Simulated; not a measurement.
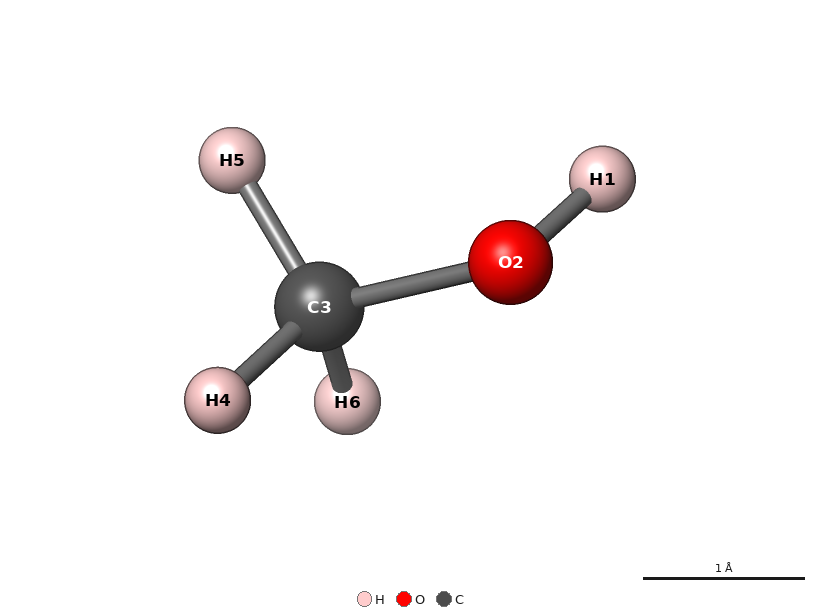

Atoms carry their numbers in the input. The geometry was computed by an optimisation with PBE0-D4/def2-TZVP.

Which atoms are bonded, and how long are the bonds?

```csv
bond,length (Å)
H1–O2,0.959
O2–C3,1.409
C3–H4,1.090
C3–H5,1.097
C3–H6,1.097
```

Run time: the PBE0-D4/def2-TZVP relaxation behind this (6 atoms in its input) took 1.3 s of wall time on 8 threads of Arm Neoverse V2. The host was shared with other jobs. The program was a development build.
